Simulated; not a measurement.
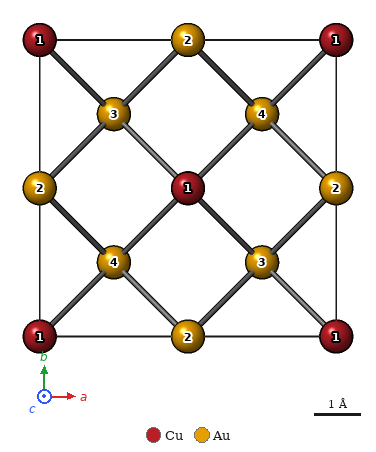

Starting structure of a crystal of CuAu$_{3}$ (built on the BiF3 (D0_3)_225 type) (coarse preliminary run). Style: ball-and-stick. Shown: the conventional cell (4 times the calculation's cell), along the c axis. Lengths and directions refer to the drawn axes.

Case: BiF3 (D0_3) type (Fm-3m, No. 225).

These are results of DFT PBE, scalar-relativistic, plane waves, PAW, not measurements.

Input
```yaml
crystal:
  lattice:
    - [0.0, 3.2589834599, 3.2589834599]
    - [3.2589834599, 0.0, 3.2589834599]
    - [3.2589834599, 3.2589834599, 0.0]
  atoms:
    - { symbol: Cu, position: [0.0, 0.0, 0.0] }
    - { symbol: Au, position: [0.5, 0.5, 0.5] }
    - { symbol: Au, position: [0.25, 0.25, 0.25] }
    - { symbol: Au, position: [0.75, 0.75, 0.75] }
basis:
  ecutwfc: 420
kpoints:
  mp_grid: { grid: [4, 4, 4] }
hamiltonian:
  xc: pbe
scf:
  occupations: { method: gaussian, width: 0.1 }
  lower_state_search: "off"
output:
  forces: true
  stress: true
  eigenvalues: true
relax:
  adjacent_minimum: "off"
  f_tol: 0.04
  max_steps: 70
  cell: { stress_tol: 0.4 }
```

Command:
```bash
dft run input.yaml --threads 1 --pin off --max-ram 2560MiB --backend cpu --events-out ev --progress --plain --runs-dir out
```

What does the optimiser find from here?

Answer. No atom moves by more than 0.005 Å relative to the cell. Cell: a = b = c 6.518 → 6.436 Å (−1.3 %). Volume −3.7 %. Near-neighbour distances that change, for instance: Cu1–Au3 2.822 → 2.787 Å, Au2–Au3 2.822 → 2.787 Å. The space group stays Fm-3m (No. 225). Over 2 accepted moves (4 points after the start) the energy falls by 10.2 meV per atom. All forces vanish by symmetry, so only the cell relaxes. Pressure: −4.83 GPa at the start and −0.01 GPa at the end. The line search rejected the trial step at point 1 of the run. At 1 point the geometry stayed and the basis and grid were re-selected for the new cell (energy shift of 0.3 meV per atom at most each time). The run took 3.3 s on 1 thread of AMD EPYC 9B45 (Zen 5) (shared host), peak memory 0.38 GiB.

Final geometry:

```
CELL_PARAMETERS angstrom
0.00000 3.21779 3.21779
3.21779 0.00000 3.21779
3.21779 3.21779 0.00000
ATOMIC_POSITIONS crystal
Cu 0.00000 0.00000 0.00000
Au 0.50000 0.50000 0.50000
Au 0.25000 0.25000 0.25000
Au 0.75000 0.75000 0.75000
```

After the run, drawn alike:

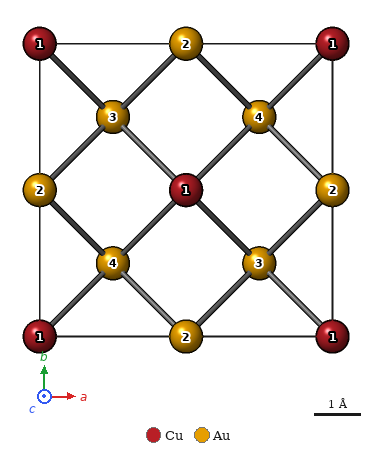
